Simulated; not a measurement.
# Au: single-point calculation

- system: Au (Fm-3m, 2 atoms in the cell)
- method: DFT, PBEsol, plane waves, PAW

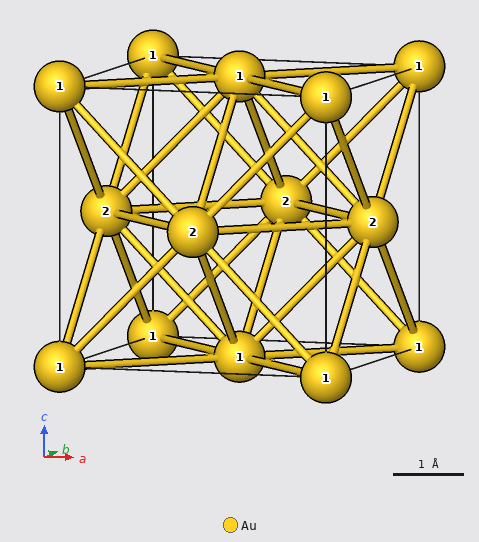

The structure as given in the input (ball-and-stick view of the cell 2 times as large as that of the calculation, set on its symmetry axes, seen slightly off an axis; atoms are numbered from 1 in the order of the input).

What the run reported

```tsv
quantity	value
outcome	refused by the program
space group (tolerance 0.01 Å)	Fm-3m (225)
hardware	2 threads of Arm Neoverse V2, 24 GiB of memory available, shared host
```

The input was spoiled on purpose: a moment without spin polarisation (`magnetization` and `crystal.atoms[0].spin`). The program refused the input: “inconsistent input (magnetization.spin_polarized): false but per-atom `spin:`, `per_species`, `initial_magnetization`, `magnetic_field`, or `spin_locking` is set”

Input file
```yaml
crystal:
  lattice:
    - [-2.0418101349, 2.0418101349, 0.0]
    - [0.0, 0.0, 4.0836202698]
    - [2.0418101349, 2.0418101349, 0.0]
  atoms:
    - { symbol: Au, position: [0.0, 0.0, 0.0], spin: 2.0 }
    - { symbol: Au, position: [0.5, 0.5, 0.5] }
kpoints:
  mp_grid: { grid: [14, 10, 14] }
scf:
  occupations: { method: fermi_dirac, width: 0.08 }
  max_iter: 80
hamiltonian:
  xc: pbesol
  pseudopotentials: { kind: paw }
output:
  forces: true
  stress: true
  eigenvalues: true
```

Command:
```bash
dft run input.yaml --threads 2 --pin off --max-ram 4096MiB --backend cpu --events-out ev --progress --plain --runs-dir out
```

The program's output
```
Error: inconsistent input (magnetization.spin_polarized): false but per-atom `spin:`, `per_species`, `initial_magnetization`, `magnetic_field`, or `spin_locking` is set
```

Time and hardware: the run behind this (2 atoms in its input) lasted 0.02 s of wall time on 2 threads of Arm Neoverse V2. The machine was shared, so the time is rough. The program was a development build.
